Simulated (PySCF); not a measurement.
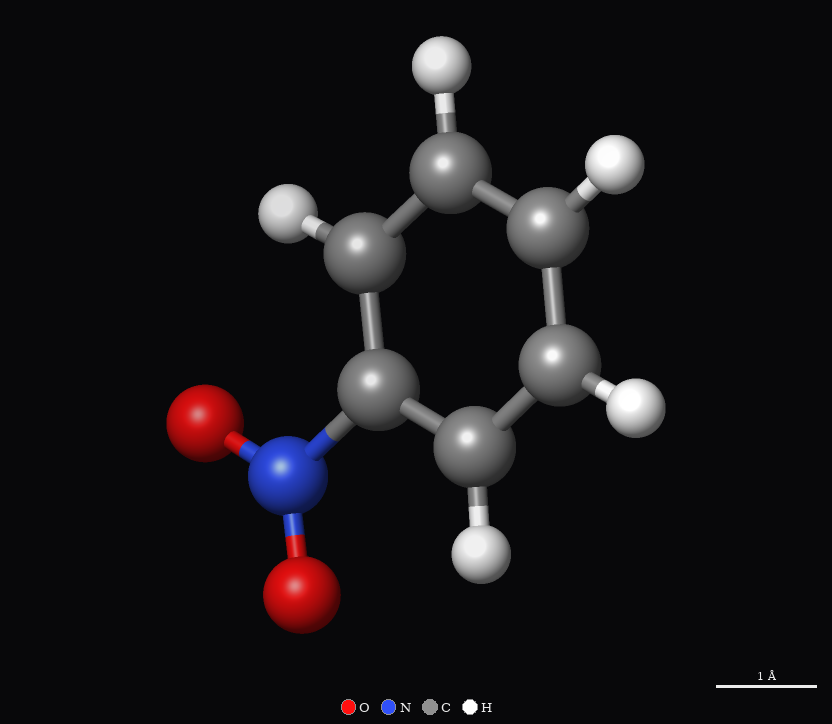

Ball-and-stick drawing of a structure. Every bond is drawn as one stick, whatever its order.

Computed geometry: PBE0-D3(BJ)/def2-TZVP optimisation. No frequency run is at hand to confirm it as a minimum.

What does the picture show?

Formula C₆H₅NO₂. SMILES: `O=[N+]([O-])c1ccccc1`. Independent rings (smallest set): 1 of 6 members, 1 of them aromatic. This geometry has C2v symmetry. All atoms lie on one plane. Coordination: 1 N trigonal planar; 6 C trigonal planar.

The parts below concern this one geometry. Atoms keep their numbers from picture to picture.

Ring current

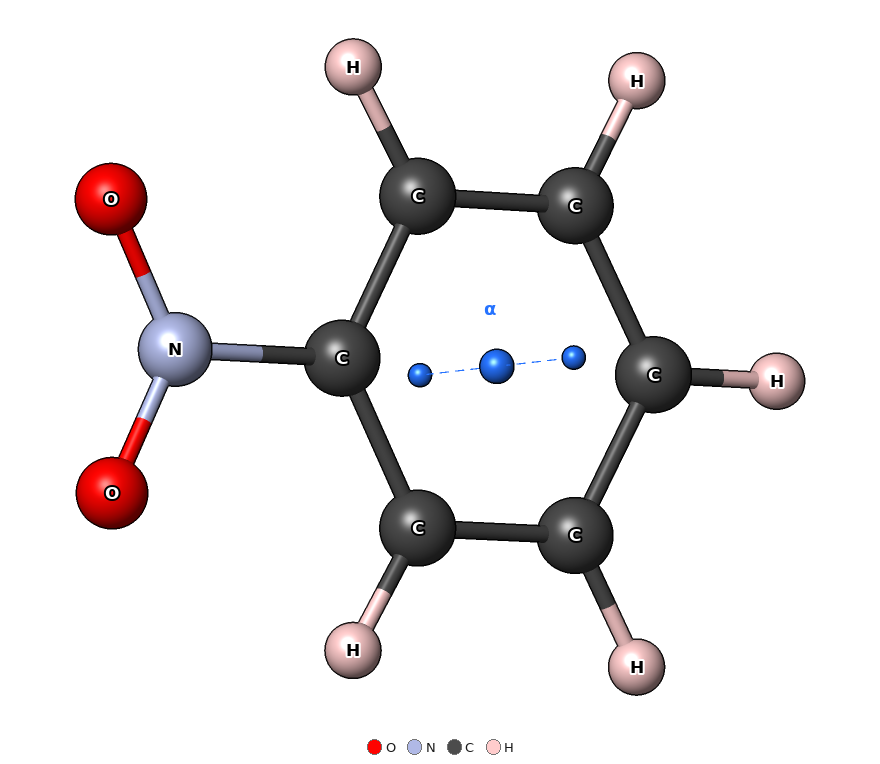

The small points mark where nucleus-independent chemical shifts (NICS) were computed: at the centre of each lettered ring and 1 Å above and below it. No frequency run is at hand to confirm it as a minimum. Level of theory: GIAO ωB97X-D/pcSseg-2 NMR shielding, non-relativistic, gas phase (PySCF 2.14.0).

Give NICS(0), NICS(1) and the out-of-plane component NICS(1)zz for each ring (means of the two sides).

| ring | members | NICS(0) | NICS(1) | NICS(1)zz |
| --- | --- | --- | --- | --- |
| α | C6 | −9.2 | −10.3 | −28.8 |

Values in ppm.

**What do the values say about the ring currents?**

Ring α: diatropic, as in an aromatic ring. NICS is one index among several.

Levels of theory compared

No frequency run is at hand to confirm it as a minimum. Program: PySCF 2.14.0.

At this fixed geometry, give dipole (D), HOMO energy (eV), HOMO–LUMO gap (eV) at these levels: B97-2/pcSseg-2; KT3/pcSseg-2; PBE0/pcSseg-2; WP04/pcSseg-2 in chloroform (IEF-PCM); ωB97X-D/pcSseg-2; ωB97X-D/pcSseg-2 in chloroform (IEF-PCM).

| level | dipole (D) | HOMO energy (eV) | HOMO–LUMO gap (eV) |
| --- | --- | --- | --- |
| B97-2/pcSseg-2 | 4.65 | −7.91 | 5.32 |
| KT3/pcSseg-2 | 4.48 | −6.98 | 3.63 |
| PBE0/pcSseg-2 | 4.66 | −8.17 | 5.63 |
| WP04/pcSseg-2 in chloroform (IEF-PCM) | 5.95 | −9.01 | 4.14 |
| ωB97X-D/pcSseg-2 | 4.66 | −9.93 | 9.14 |
| ωB97X-D/pcSseg-2 in chloroform (IEF-PCM) | 5.60 | −9.70 | 8.88 |

Quadrupole coupling

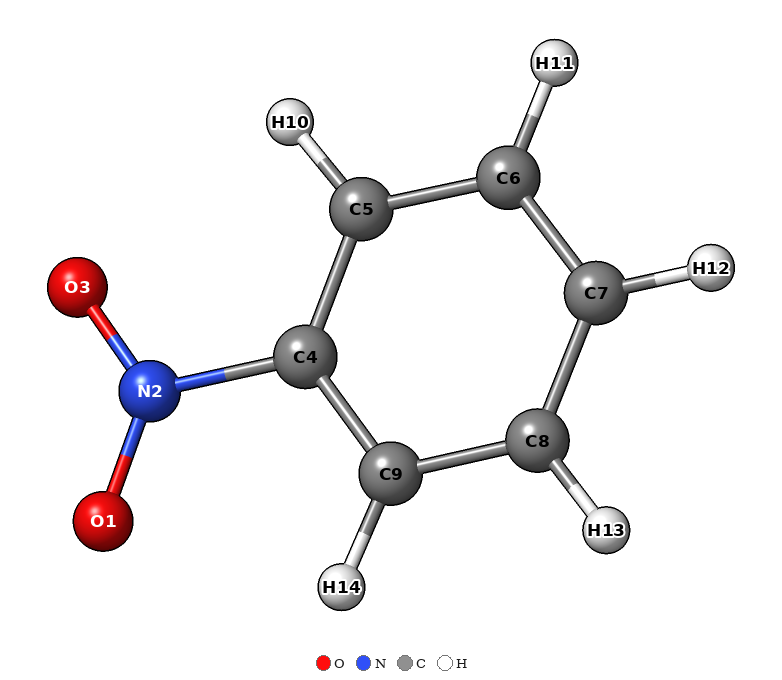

No frequency run is at hand to confirm it as a minimum. Electric field gradients from the ground-state density, PBE0/pcSseg-2 (PySCF 2.14.0), non-relativistic apart from any core potentials.

Give the largest field-gradient component, the quadrupole coupling constant and the asymmetry for 17O at O1 (Q = −25.6 mb), 14N at N2 (Q = 20.44 mb), 2H at H10 (Q = 2.86 mb), 2H at H11 (Q = 2.86 mb).

```csv
atom,V_zz (a.u.),e²qQ/h (MHz),η
O1,−2.326,13.99,0.55
N2,−0.275,−1.32,0.84
H10,0.292,0.196,0.04
H11,0.294,0.198,0.06
```

NMR shielding

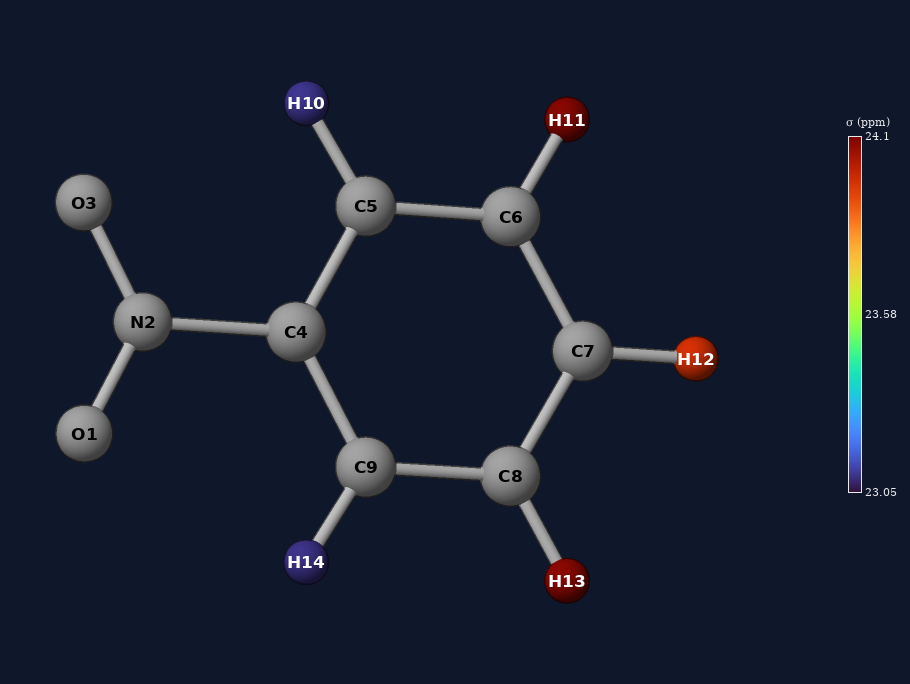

Atoms are coloured by their isotropic NMR shieldings (H only, the others grey). No frequency run is at hand to confirm it as a minimum. Level of theory: GIAO KT3/pcSseg-2 NMR shielding, non-relativistic, gas phase (PySCF 2.14.0).

Give the isotropic NMR shieldings of the H atoms atom by atom.

```json
{"atom": "H10", "σ (ppm)": "23.10"}
{"atom": "H11", "σ (ppm)": "24.08"}
{"atom": "H12", "σ (ppm)": "23.97"}
{"atom": "H13", "σ (ppm)": "24.08"}
{"atom": "H14", "σ (ppm)": "23.10"}
```

Wall times with 14 atoms in the input: WP04/pcSseg-2 NMR shielding, 67 s; B97-2/pcSseg-2 NMR shielding, 67 s; PBE0/pcSseg-2 NMR shielding, 82 s; wB97X-D/pcSseg-2 NMR shielding (2 runs), 81 to 90 s each; KT3/pcSseg-2 NMR shielding, 87 s; PBE0-D3(BJ)/def2-TZVP geometry optimisation, 8.7 min. They ran on 2 threads of Intel Xeon Platinum 8259CL. Each time covers all that its run computed. The hosts were shared with other jobs, which can slow a run.
